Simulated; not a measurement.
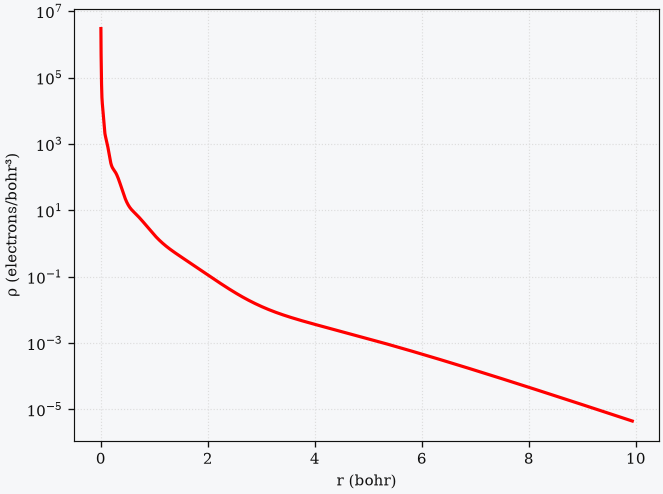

System: atomic plutonium (Pu), configuration [Rn] 5f6 7s2. Theory: scalar-relativistic Kohn-Sham, r2SCAN, spin-unpolarised, spherical densities, finite nucleus (computed with the in-house radial solver).

```
Z 94
configuration [Rn] 5f6 7s2
relativity scalar-relativistic
functional r2scan,r2scan
spin unpolarised
nucleus finite rms 5.8948 fm
c 137.035999084
```

The plot shows the electron density ρ(r) on a logarithmic scale.

> Read the plot.

The density falls from 3.0×10⁶ electrons/bohr³ at the inner end (r = 0.00053 bohr) to 0.001 at r = 5.28 bohr, a common measure of the size of an atom or ion. The steps in the slope mark the shells; the radial density has its minima at 0.017, 0.072 and 0.20 bohr.

Time and hardware: the run behind this took 8.5 s on one thread (processor not recorded).
